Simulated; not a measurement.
# CH3Cl3Ga···C3H9Si: what the fields show

Input file:

```
crystal:
  periodic: [false, false, false]
  atoms:
    - {symbol: Ga, position_ang: [0.216939, -1.489670, 1.888635]}
    - {symbol: C, position_ang: [-1.163739, -0.011921, 1.630821]}
    - {symbol: Cl, position_ang: [-0.002954, -3.106753, 0.427122]}
    - {symbol: Cl, position_ang: [0.138019, -2.203653, 3.922808]}
    - {symbol: Si, position_ang: [0.236907, 0.318847, -0.607263]}
    - {symbol: Cl, position_ang: [2.121355, -0.369458, 1.496896]}
    - {symbol: C, position_ang: [0.570084, 2.118156, -0.324131]}
    - {symbol: C, position_ang: [-1.417276, -0.080618, -1.342078]}
    - {symbol: C, position_ang: [1.546031, -0.583718, -1.550843]}
    - {symbol: H, position_ang: [-1.064705, 0.977113, 1.180830]}
    - {symbol: H, position_ang: [-1.192124, 0.211939, 2.704849]}
    - {symbol: H, position_ang: [-2.112492, -0.448671, 1.322889]}
    - {symbol: H, position_ang: [0.941322, 2.520126, -1.273897]}
    - {symbol: H, position_ang: [1.341789, 2.266964, 0.429930]}
    - {symbol: H, position_ang: [-0.324359, 2.675818, -0.044111]}
    - {symbol: H, position_ang: [-2.236429, 0.509520, -0.934285]}
    - {symbol: H, position_ang: [-1.333607, 0.127914, -2.415481]}
    - {symbol: H, position_ang: [-1.639615, -1.143262, -1.227760]}
    - {symbol: H, position_ang: [1.311564, -0.440512, -2.613626]}
    - {symbol: H, position_ang: [1.523588, -1.652057, -1.338473]}
    - {symbol: H, position_ang: [2.539502, -0.195906, -1.332831]}
basis:
  gaussian: {orbitals: def2-TZVPP}
hamiltonian: {xc: pbe0, dispersion: d4}
output: {orbitals: {seedname: orbitals}}
```

Run with:

```sh
dft run in.yaml --threads 11 --pin off --events-out ev --progress --plain --max-ram 120832MiB --backend cuda --devices 0, --max-vram 75GiB
```

A transition-state structure; geometry: PBE0-D4/def2-TZVP.

All numbers below come from RKS PBE0-D4/def2-TZVPP.

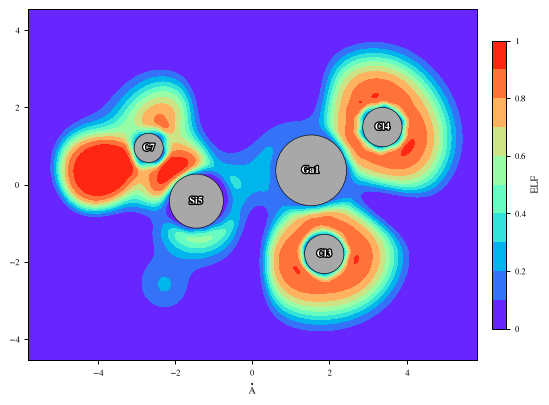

Figure 1. Electron localisation function on the plane of atoms Cl3, Ga1 and Cl4. Grey discs cover the atomic cores.

Describe what can be read from this map.

Answer. The plane passes through Ga, Cl, Si and C nuclei. C–Si (1.85 Å): the ELF peaks at about 0.95 between the atoms (a covalent bond). Ga–Cl (2.16 Å): the ELF peaks at about 0.85 in the valence shell of Cl, 0.8 Å from its nucleus, and is about 0.55 at the midpoint. The ELF also peaks beside Cl3 and Cl4, away from the bonds: lone-pair regions.

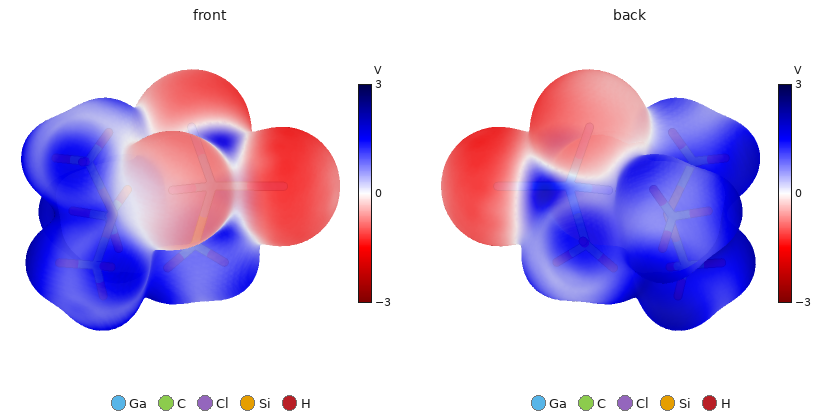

Figure 2. The electrostatic potential painted on the density surface at 0.004 e/bohr³, seen from the front and from behind; red is negative and blue positive.

Which sites attract a positive test charge, and which a negative one?

Answer. A positive charge is drawn to the negative regions and a negative charge to the positive ones. The most negative region (about −1.3 V) lies over Cl4, the most positive (about +2.8 V) over Si5.

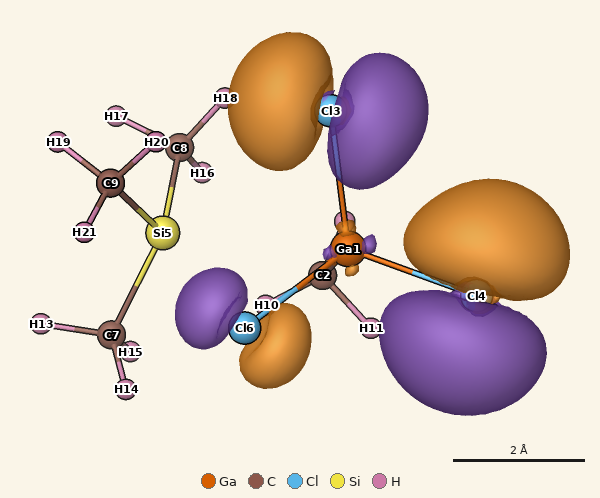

Figure 3. The HOMO−1 at ±0.08 Å⁻³ᐟ² (orange and purple are the two phases), seen at an oblique angle.

Describe this orbital and give its energy.

Answer. By Hirshfeld shares it lies mainly on Cl4 (about 65 %) and Cl3 (about 25 %). Its energy is −8.18 eV.

The PBE0-D4/def2-TZVPP run behind this (21 atoms in its input) needed 2.4 s on one NVIDIA H100 GPU, with 11 threads of AMD EPYC 7R13. The host was shared, so the time is rough. The program was a development build.
